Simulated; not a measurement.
# Structural relaxation of random alloy of the diamond Si-Ge line, x = 0.25 (64 atoms), part 3 of 3

How does random alloy of the diamond Si-Ge line, x = 0.25 (64 atoms) relax, and what do bonds, charges and levels look like afterwards?

Kohn-Sham DFT, PBE, PAW (set soft_2), plane waves.

The cell: 48 Si and 16 Ge. The host structure and its lattice constant were typed by rule, without a check against the phase diagram. Only the Γ point is sampled in the main run, in a cell whose shortest periodic width is 11 Å.

So far. Step 3 (Cell and atoms relaxed): The relaxation changed the energy by -13.4 meV/atom, and atoms moved by 0.049 Å r.m.s., 0.089 Å at most. Step 6 (K-mesh 2×2×2): Forces differ from those of the single point at the relaxed geometry by 13 meV/Å r.m.s.; the energy by -107 meV/atom, the pressure by -0.55 GPa and the gap by -0.066 eV. It took 2.5 min and 8 cycles; the reference's time can't be set against it, since the two runs asked for unlike analyses.

### Step 7. Functional HSE06

HSE06 mixes in a quarter of exact exchange at short range, which counters self-interaction, at a higher cost.

This step: Kohn-Sham DFT, HSE06, PAW (set soft_2), plane waves.

File input.yaml:

```yaml
crystal:
  lattice:
    - [11.09434, 0.00086, -0.00043]
    - [0.00086, 11.0912, 0.0014]
    - [-0.00043, 0.0014, 11.09179]
  atoms:
    [... the 64 atom lines of step 5 ...]
kpoints:
  mp_grid: { grid: [1, 1, 1] }
hamiltonian:
  xc: hse06
scf:
  occupations: { method: fermi_dirac, width: 0.025 }
output:
  forces: true
  stress: true
  populations: true
  dos:
    method: { smearing: { sigma: 0.08 } }
    de: 0.05
    projected: { site_lists: { Ge: [Ge], Si: [Si] } }
  eigenvalues: true
```

The run is started by

```console
$ dft run input.yaml --threads 4 --pin off --max-ram 8192MiB --backend cpu --events-out ev --progress --plain --runs-dir out
```

Numbers of over 12 decimals in the logs are rounded to 6 here.

The log of the run:

```text
Warning: output.stress: scf.convergence.dr2_threshold = 1e-7 eV (the SCF's general default) is looser than the 1.6e-9 eV advised for a printed stress (1e-10 eV for each atom of the cell: 64, of which 16 are counted). What an SCF threshold leaves in a stress goes as its square root, and in the free energy as the threshold itself, and one threshold admits the most on a small cell: [...]
Warning: output.stress: scf.exx.energy_threshold = 1e-6 eV is looser than the 1.6e-7 eV advised for a stress under a hybrid functional (1e-8 eV for each atom of the cell: 64, of which 16 are counted). Every SCF of the exchange loop can meet its threshold on dr2 while the loop round them stops early: [...]
exact exchange: scf.exx.singularity resolves to wigner_seitz, which cuts the screened interaction at the faces of the exchange supercell's Wigner-Seitz cell, so that each pair interacts once, at the shortest of its separations (the periodic images that this leaves out come, [...]
[...]
Crystal: 64 atoms, lattice volume = 1364.840 Å³
Basis set: ecut = 420 eV, 26745 PW (Γ), exchange–correlation on 150×150×150 points (8 copies of the dense FFT grid, shifted against one another)
Bands: 272, of which v1, the nominal top of the filled ones, is band 208 counted from 1 (207 counted from 0)
Symmetry: 1 space group operations
[...]
k-points: 1
[...]
SCF iter   1: F=—  HF=-99230.627321 eV  |F-HF|=—  |Δ(HF+E_count)|=         —  Δρ=1.77e-3  dr2=6.52e-2  ethr=1.77e-3  ⟨swp⟩=20.0  Hψ=1407  notcnv=8
[...]
SCF iter   4: F=—  HF=-99230.625528 eV  |F-HF|=—  |Δ(HF+E_count)|=   3.49e-4  Δρ=7.33e-5  dr2=4.74e-5  ethr=1.49e-8  ⟨swp⟩=6.0  Hψ=1425  notcnv=0  defer=15
eigensolver tolerance schedule: the retry pair's looser diagonalisation over-reported the residual by 0.31 of it (diagonalisation noise at 0.32 of the residual, at the tolerance the schedule requests for it); recorded, not acted on — ethr = c·dr2/N_el stays at c = 1.0e-1
SCF iter   5: F=-99230.625584 eV  HF=-99230.625593 eV  |F-HF|=9.24e-6  |Δ(HF+E_count)|=   6.47e-5  Δρ=2.50e-5  dr2=2.13e-5  ethr=1.14e-8  ⟨swp⟩=4.0  Hψ=650  notcnv=0  defer=13
SCF 1 stopped early in 5 iterations: F = -99230.625584 eV  dr2 = 2.13e-5
[...]
Exchange kernel: α = 0.2500, screened, ω = 0.2079 Å⁻¹, Wigner–Seitz truncation, v(0) = 951.4410 eV·Å³, q-mesh 1×1×1, nearest image of the exchange supercell L = 11.09 Å, pair-density grid 48×48×48, without the augmentation charges, whose exchange is taken in its separable form (sized by the pseudopotential files, [...]
Frozen-core exchange: fock
SCF iter   1: F=—  HF=-99268.615242 eV  |F-HF|=—  |Δ(HF+E_count)|=         —  Δρ=6.72e-3  dr2=2.71e-1  ethr=5.12e-8  ⟨swp⟩=16.0  Hψ=1863  notcnv=0
[...]
SCF iter   7: F=—  HF=-99268.571998 eV  |F-HF|=—  |Δ(HF+E_count)|=   4.11e-3  Δρ=1.49e-4  dr2=7.97e-4  ethr=3.35e-8  ⟨swp⟩=5.0  Hψ=895  notcnv=0
SCF iter   8: F=-99268.571796 eV  HF=-99268.571807 eV  |F-HF|=1.05e-5  |Δ(HF+E_count)|=   1.90e-4  Δρ=2.22e-5  dr2=2.42e-5  ethr=3.35e-8  ⟨swp⟩=4.0  Hψ=628  notcnv=0
SCF 2 stopped early in 8 iterations: F = -99268.571796 eV  dr2 = 2.42e-5
  Residual-converged pass: ⟨swp⟩=5.0  Hψ=789  notcnv=0  max |occ|·‖R‖ = 6.3e-6 eV (tolerance 6.7e-6 eV)  dr2=2.49e-5  dr2_onsite=1.12e-6  max |Δocc| = 4.4e-16
[...]
hybrid outer 1: dexx = +1.772e-1 eV, tail = 3.03e-4 eV
[...]
Frozen-core exchange: fock
SCF iter   1: F=—  HF=-99268.573368 eV  |F-HF|=—  |Δ(HF+E_count)|=         —  Δρ=3.62e-5  dr2=2.41e-5  ethr=3.64e-7  ⟨swp⟩=12.0  Hψ=788  notcnv=0
[...]
SCF iter   8: F=—  HF=-99268.573372 eV  |F-HF|=—  |Δ(HF+E_count)|=  4.66e-10  Δρ=5.93e-7  dr2=5.65e-8  ethr=1.84e-12  ⟨swp⟩=5.0  Hψ=675  notcnv=0
SCF iter   9: F=-99268.573372 eV  HF=-99268.573372 eV  |F-HF|=6.82e-9  |Δ(HF+E_count)|=   1.01e-8  Δρ=2.17e-7  dr2=7.55e-9  ethr=1.84e-12  ⟨swp⟩=4.0  Hψ=559  notcnv=0
SCF 3 converged in 9 iterations: F = -99268.573372 eV  dr2 = 7.55e-9
[...]
hybrid outer 2: dexx = +7.031e-6 eV, tail = 5.75e-8 eV, Δε = 2.65e-3 eV (about 4.90e-5 eV left of the loop's levels), ΔF = 4.57e-3 eV/Å (tail 3.43e-4)
hybrid SCF converged: 2 outer / 17 inner (+5 warm-up), last move |dexx| = 7.03e-6 eV, tail = 5.75e-8 eV
Stability not checked: this state was not tested for a lower state beside it, because the functional holds exact exchange (a hybrid, or Hartree-Fock), whose exchange loop this test does not read (fock_operator; see scf.lower_state_search)
Free energy (F): -99268.573372 eV
Frozen-core exchange: fock
[...]
Internal energy: -99268.573372 eV  (E = F + TS)
E sigma→0 (E₀):  -99268.573372 eV
Fermi energy:    6.846716 eV
[...]
Σ components = -99268.573372   (vs F -99268.573372, Δ=0.00e0)
--- Forces (eV/Å), atoms counted from 1 ---
  atom   1  Si    -0.00757751    -0.04523649    -0.00178807
  atom   2  Si     0.03423859    -0.03628888     0.02551320
  atom   3  Si    -0.02984390    -0.02884070     0.01806153
  atom   4  Si     0.02870474     0.03552339    -0.02358694
[...]
atom  64  Si     0.02375411     0.03695921    -0.02847884
  max |Σ_I F_I| component: 6.27e-5 eV/Å
--- Stress (GPa, compression-positive) ---
       -1.868237      -0.005850       0.003134
       -0.005850      -1.846241      -0.007095
        0.003134      -0.007095      -1.850471
  P = ⅓ Tr σ = -1.8550 GPa (-18.550 kbar)
--- Band table (eV) ---
[...]
--- Löwdin populations: 64 sites ---
  site symbol       q [e]
     0     Si      3.9284
     1     Si      3.9452
     2     Si      3.9433
[...]
63     Si      3.9478
  spilling = 0.005186 (of n_electrons = 416.000000)
```

Run time: 4 min. Hardware: 4 threads of Arm Neoverse V1, shared host; peak memory 3.3 GiB; 15 min of CPU time.

The program notes that the exchange threshold is loose for the stress and the SCF threshold is loose for the stress.

Geometry and reference: those of the single point at the relaxed geometry.

Forces differ from those of the single point at the relaxed geometry by 25 meV/Å r.m.s.; the pressure by -1.8 GPa and the gap by +0.61 eV. It took 4 min and 22 cycles; the reference's time can't be set against it, since the two runs asked for unlike analyses.

The run gave:

| Item | Value |
| --- | --- |
| free energy | -99268.5734 eV |
| free energy per atom | -1551.0715 eV/atom |
| SCF cycles | 22 |
| pressure | -1.855 GPa |
| r.m.s. force component | 0.02493 eV/Å |
| longest force | 0.0677 eV/Å |
| Fermi energy | 6.847 eV |
| gap (highest filled to lowest empty level) | 1.259 eV |
| spilling of the projection | 0.005186 |

Length of the force by element:

| element | coordination | atoms | mean length of the force (eV/Å) | spread | least | most |
| --- | --- | --- | --- | --- | --- | --- |
| Ge | all | 16 | 0.0349 | 0.0223 | 0.0043 | 0.0677 |
| Si | all | 48 | 0.0389 | 0.0199 | 0.0019 | 0.0622 |

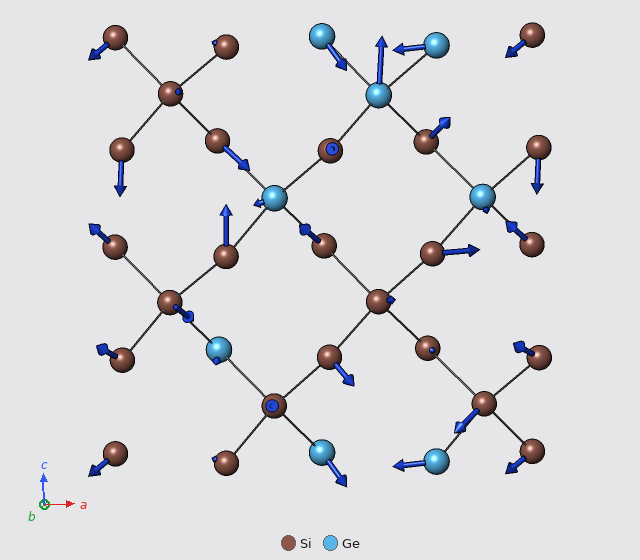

Forces as arrows; the longest in the cell is 0.0677 eV/Å. Drawn is a slice 5 Å thick, seen along the normal of the ac plane. Bonds to atoms that aren't drawn are left out.

Löwdin charges by element (they lack the spilled electrons, 0.034 e an atom on average):

| element | coordination | atoms | mean charge (e) | spread | least | most |
| --- | --- | --- | --- | --- | --- | --- |
| Ge | all | 16 | -0.0301 | 0.0153 | -0.0482 | -0.0082 |
| Si | all | 48 | 0.055 | 0.0152 | 0.0348 | 0.0913 |

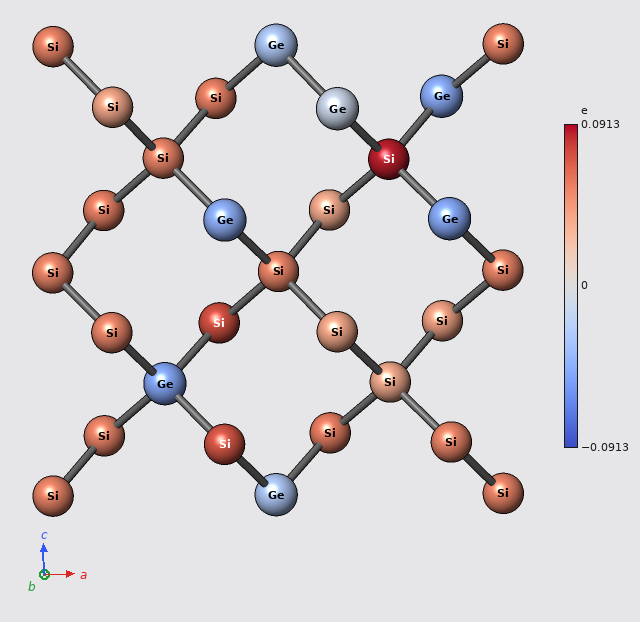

Atoms coloured by Löwdin charge. Drawn is a slice 5 Å thick, seen along the normal of the ac plane.

Charge against the make-up of the first shell:

| Si neighbours of Ge | atoms | mean charge (e) |
| --- | --- | --- |
| 2 | 5 | -0.01 |
| 3 | 4 | -0.027 |
| 4 | 7 | -0.046 |

Density of states as counts of states in windows of 1 eV (from the Fermi level), total and the larger projections:

| from (eV) | to (eV) | total | Si p | Ge p | Si s | Ge s |
| --- | --- | --- | --- | --- | --- | --- |
| -14 | -13 | 2.0 | 0.0 | 0.0 | 1.4 | 0.6 |
| -13 | -12 | 12.0 | 2.3 | 0.8 | 5.9 | 2.9 |
| -12 | -11 | 32.0 | 6.6 | 2.2 | 16.7 | 6.4 |
| -11 | -10 | 0.0 | 0.0 | 0.0 | 0.0 | 0.0 |
| -10 | -9 | 35.9 | 10.5 | 3.2 | 16.4 | 5.7 |
| -9 | -8 | 8.1 | 4.3 | 1.4 | 1.9 | 0.4 |
| -8 | -7 | 3.4 | 1.4 | 0.3 | 0.9 | 0.7 |
| -7 | -6 | 20.6 | 8.5 | 2.7 | 7.5 | 1.7 |
| -6 | -5 | 0.0 | 0.0 | 0.0 | 0.0 | 0.0 |
| -5 | -4 | 60.0 | 40.0 | 12.5 | 5.4 | 1.6 |
| -4 | -3 | 12.0 | 9.0 | 3.0 | 0.0 | 0.0 |
| -3 | -2 | 47.0 | 36.2 | 10.3 | 0.0 | 0.0 |
| -2 | -1 | 17.0 | 10.5 | 6.3 | 0.0 | 0.0 |
| -1 | 0 | 6.0 | 3.9 | 1.8 | 0.0 | 0.0 |
| 0 | 1 | 14.7 | 6.3 | 1.5 | 3.2 | 1.6 |
| 1 | 2 | 17.3 | 6.9 | 2.3 | 5.4 | 1.6 |
| 2 | 3 | 32.4 | 16.2 | 5.0 | 5.6 | 1.8 |
| 3 | 4 | 27.6 | 12.0 | 4.0 | 2.4 | 0.7 |

The stored curve holds about 256 of the 416 electrons; the rest, give or take the few that broadening carries across the Fermi level, lie in deeper levels below its range.

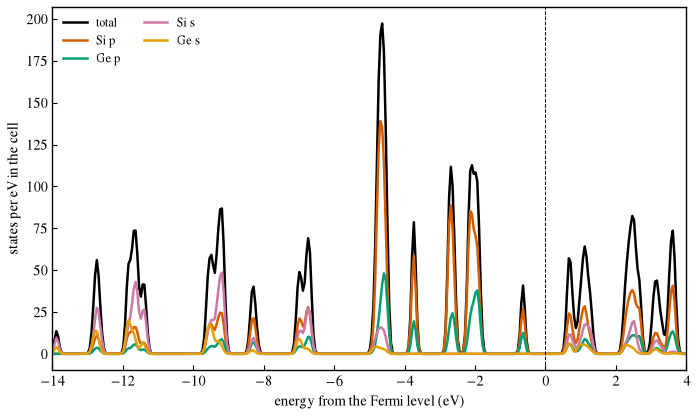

Total and projected density of states, with the broadening of the input.

The levels nearest the highest filled one (over half full), pooled over k-points and spins:

| level less the highest filled one (eV) | occupation |
| --- | --- |
| -1.27 | 2 |
| -1.27 | 2 |
| -1.22 | 2 |
| -0.0072 | 2 |
| -0.0051 | 2 |
| 0 | 2 |
| 1.26 | 0 |
| 1.29 | 0 |
| 1.32 | 0 |
| 1.34 | 0 |
| 1.36 | 0 |
| 1.45 | 0 |

### Step 8. Functional r2SCAN (500 eV)

The meta-GGA r2SCAN uses the kinetic energy density as well as the density and its gradient. Besides, the cutoff goes from 420 to 500 eV.

This step: Kohn-Sham DFT, r2SCAN, PAW (set soft_2), plane waves.

Edit input.yaml of step 7 so:

```diff
@@ -10,3 +10,3 @@
 hamiltonian:
-  xc: hse06
+  xc: r2scan
 scf:
```

The log of the run:

```text
[...]
Crystal: 64 atoms, lattice volume = 1364.840 Å³
Basis set: ecut = 500 eV, 34623 PW (Γ), exchange–correlation on 324×324×324 points (64 copies of the dense FFT grid, shifted against one another)
Bands: 272, of which v1, the nominal top of the filled ones, is band 208 counted from 1 (207 counted from 0)
Symmetry: 1 space group operations
[...]
k-points: 1
[...]
SCF iter   1: F=—  HF=-99513.810775 eV  |F-HF|=—  |Δ(HF+E_count)|=         —  Δρ=5.70e-3  dr2=4.21e-1  dr2_τ=3.26e-1  ethr=1.77e-3  ⟨swp⟩=7.0  Hψ=1205  notcnv=0  defer=20
[...]
SCF iter   7: F=—  HF=-99514.228940 eV  |F-HF|=—  |Δ(HF+E_count)|=   3.99e-7  Δρ=6.12e-6  dr2=4.80e-7  dr2_τ=6.33e-9  ethr=9.34e-10  ⟨swp⟩=2.0  Hψ=432  notcnv=0  defer=48
SCF iter   8: F=-99514.228939 eV  HF=-99514.228939 eV  |F-HF|=1.38e-8  |Δ(HF+E_count)|=   4.37e-7  Δρ=1.84e-6  dr2=4.54e-8  dr2_τ=4.62e-10  ethr=2.40e-11  ⟨swp⟩=17.0  Hψ=1660  notcnv=0
SCF 1 converged in 8 iterations: F = -99514.228939 eV  dr2 = 4.54e-8
[...]
SCF converged after 8 iterations
Free energy (F): -99514.228939 eV
[...]
Internal energy: -99514.228939 eV  (E = F + TS)
E sigma→0 (E₀):  -99514.228939 eV
Entropy (-TS):   -0.000000 eV (-0.000 meV/atom)
Fermi energy:    6.893891 eV
[...]
Σ components = -99514.228939   (vs F -99514.228939, Δ=0.00e0)
--- Forces (eV/Å), atoms counted from 1 ---
  atom   1  Si    -0.00486662    -0.06792171    -0.00216518
  atom   2  Si     0.03897465    -0.04946762     0.03794517
  atom   3  Si    -0.03934330    -0.04425272     0.03192989
  atom   4  Si     0.03764054     0.04124290    -0.03151641
[...]
atom  64  Si     0.04156246     0.04822769    -0.03667619
  max |Σ_I F_I| component: 3.92e-6 eV/Å
--- Stress (GPa, compression-positive) ---
       -1.847122      -0.006807       0.004854
       -0.006807      -1.823367      -0.011212
        0.004854      -0.011212      -1.825910
  P = ⅓ Tr σ = -1.8321 GPa (-18.321 kbar)
--- Band table (eV) ---
[...]
--- Löwdin populations: 64 sites ---
  site symbol       q [e]
     0     Si      3.9139
     1     Si      3.9380
     2     Si      3.9355
[...]
63     Si      3.9415
  spilling = 0.005260 (of n_electrons = 416.000000)
```

Wall time 48 s (4 threads); peak memory 3 GiB; 3 min of CPU time.

Geometry and reference: those of the single point at the relaxed geometry.

Forces differ from those of the single point at the relaxed geometry by 34 meV/Å r.m.s.; the pressure by -1.8 GPa and the gap by +0.20 eV. It took 48 s and 8 cycles; the reference's time can't be set against it, since the two runs asked for unlike analyses.

### Step 9. Functional PBEsol

PBEsol restores the gradient expansion of exchange for slowly varying densities and usually gives shorter bonds in solids than PBE.

This step: Kohn-Sham DFT, PBEsol, PAW (set soft_2), plane waves.

Edit input.yaml of step 8 so:

```diff
@@ -10,3 +10,3 @@
 hamiltonian:
-  xc: r2scan
+  xc: pbesol
 scf:
```

The log of the run:

```text
[...]
Crystal: 64 atoms, lattice volume = 1364.840 Å³
Basis set: ecut = 420 eV, 26745 PW (Γ), exchange–correlation on 150×150×150 points (8 copies of the dense FFT grid, shifted against one another)
Bands: 272, of which v1, the nominal top of the filled ones, is band 208 counted from 1 (207 counted from 0)
Symmetry: 1 space group operations
[...]
k-points: 1
[...]
SCF iter   1: F=—  HF=-97879.334711 eV  |F-HF|=—  |Δ(HF+E_count)|=         —  Δρ=1.34e-3  dr2=5.54e-2  ethr=1.77e-3  ⟨swp⟩=7.0  Hψ=1189  notcnv=0  defer=18
[...]
SCF iter   7: F=—  HF=-97879.313293 eV  |F-HF|=—  |Δ(HF+E_count)|=   3.12e-7  Δρ=3.47e-6  dr2=1.67e-7  ethr=2.40e-11  ⟨swp⟩=18.0  Hψ=1693  notcnv=0
SCF iter   8: F=-97879.313293 eV  HF=-97879.313293 eV  |F-HF|=4.12e-9  |Δ(HF+E_count)|=   1.32e-7  Δρ=8.83e-7  dr2=1.20e-8  ethr=2.40e-11  ⟨swp⟩=4.0  Hψ=893  notcnv=0
SCF 1 converged in 8 iterations: F = -97879.313293 eV  dr2 = 1.20e-8
[...]
SCF converged after 8 iterations
Free energy (F): -97879.313293 eV
[...]
Internal energy: -97879.313240 eV  (E = F + TS)
E sigma→0 (E₀):  -97879.313266 eV
Entropy (-TS):   -0.000053 eV (-0.001 meV/atom)
Fermi energy:    6.785792 eV
[...]
Σ components = -97879.313293   (vs F -97879.313293, Δ=0.00e0)
--- Forces (eV/Å), atoms counted from 1 ---
  atom   1  Si    -0.00479474    -0.04701668    -0.00023972
  atom   2  Si     0.02439852    -0.02704639     0.02803316
  atom   3  Si    -0.02814666    -0.03394437     0.02448962
  atom   4  Si     0.02275871     0.02823878    -0.02895365
[...]
atom  64  Si     0.02919966     0.02879489    -0.02321816
  max |Σ_I F_I| component: 4.84e-6 eV/Å
--- Stress (GPa, compression-positive) ---
       -2.115040      -0.005757       0.005031
       -0.005757      -2.095722      -0.009315
        0.005031      -0.009315      -2.094887
  P = ⅓ Tr σ = -2.1019 GPa (-21.019 kbar)
--- Band table (eV) ---
[...]
--- Löwdin populations: 64 sites ---
  site symbol       q [e]
     0     Si      3.9226
     1     Si      3.9441
     2     Si      3.9403
[...]
63     Si      3.9484
  spilling = 0.004672 (of n_electrons = 416.000000)
```

Elapsed: 16 s, on 4 threads; peak memory 1.4 GiB.

Geometry and reference: those of the single point at the relaxed geometry.

Forces differ from those of the single point at the relaxed geometry by 23 meV/Å r.m.s.; the pressure by -2.1 GPa and the gap by -0.11 eV.

### Step 10. All settings compared

Each row is set against the single point at the relaxed geometry (Kohn-Sham DFT, PBE, PAW (set soft_2), plane waves; r.m.s. force component 0.00405 eV/Å). Energies are set beside the reference only for runs with its functional, potentials and electron count. Times are for 4 threads of Arm Neoverse V1, shared host. The reference's time includes grids, which some other runs skip.

| run | Δ force, r.m.s. (meV/Å) | Δ energy (meV/atom) | Δ pressure (GPa) | Δ gap (eV) | cycles | time | host memory (GiB) |
| --- | --- | --- | --- | --- | --- | --- | --- |
| reference | - | - | - | - | 8 | 18 s | 1.4 |
| k-mesh 2×2×2 | 12.6 | -107 | -0.547 | -0.0661 | 8 | 2.5 min | 6.1 |
| functional HSE06 | 25.2 | - | -1.85 | 0.613 | 22 | 4 min | 3.3 |
| functional r2SCAN (500 eV) | 33.8 | - | -1.82 | 0.198 | 8 | 48 s | 3.0 |
| functional PBEsol | 23.4 | - | -2.09 | -0.111 | 8 | 16 s | 1.4 |

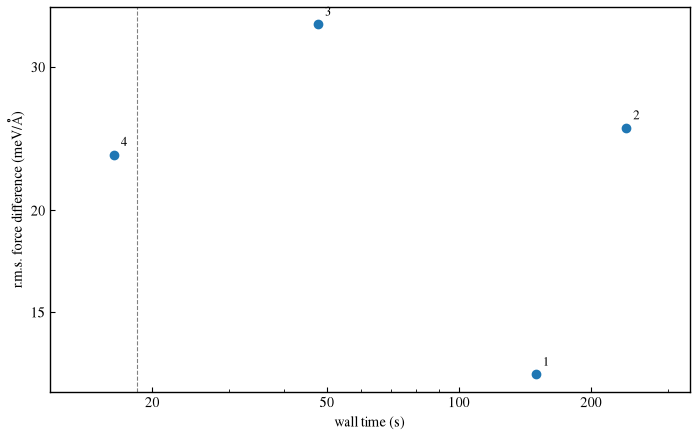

Force difference from the reference against wall time; the dashed line marks the reference's time. Points: 1 k-mesh 2×2×2; 2 functional HSE06; 3 functional r2SCAN (500 eV); 4 functional PBEsol.

### Step 11. Results

```json
{
 "energy change in the relaxation": "-13.41 meV/atom",
 "r.m.s. displacement": "0.049 Å",
 "largest displacement": "0.089 Å",
 "free energy per atom": "-1550.4804 eV/atom",
 "density": "3.054 g/cm³",
 "pressure": "-0.008349 GPa",
 "r.m.s. force component": "0.00405 eV/Å",
 "gap (highest filled to lowest empty level)": "0.6466 eV",
 "wall time of the 7 DFT runs": "8.7 min"
}
```

Relaxation lowers the energy by 13.4 meV/atom and moves atoms by 0.049 Å r.m.s.; the r.m.s. force component goes from 0.36 to 0.0040 eV/Å. Displacements are taken in the final cell, so they leave out its strain. By the final cutoffs no bond was broken or made. The cell grew by 0.2 % in volume. First to last step the energy falls by 0.858 eV, across changes of basis; the largest move, 0.09 Å, is that of Ge13. The Ge-Ge bonds change most in mean length: from 2.405 Å (spread 0.017) to 2.465 Å (spread 0.005). Counting bonds as in the table, all Ge atoms have 4 and all Si atoms have 4 bonded neighbours. The highest filled and lowest empty levels differ by 0.647 eV at Γ alone; the mesh holds the band edges only if they fold onto it, so the gap at this level can be narrower or closed, while semilocal functionals tend to narrow gaps against experiment.

Among the changes of functional, dispersion, potentials or spin set against this reference, functional r2SCAN (500 eV) moves the forces most, by 34 meV/Å r.m.s. The gap changes by +0.61 eV with HSE06.

[Logs are printed without paths, hosts, clocks, repeated set-up lines and the standing remarks that a program may print on its own settings, such as how far it seeks lower states.]

[Hosts, paths, dates, database ids (printed as entryN), source tags and the programs' standing remarks are cut or masked in the printed files.]
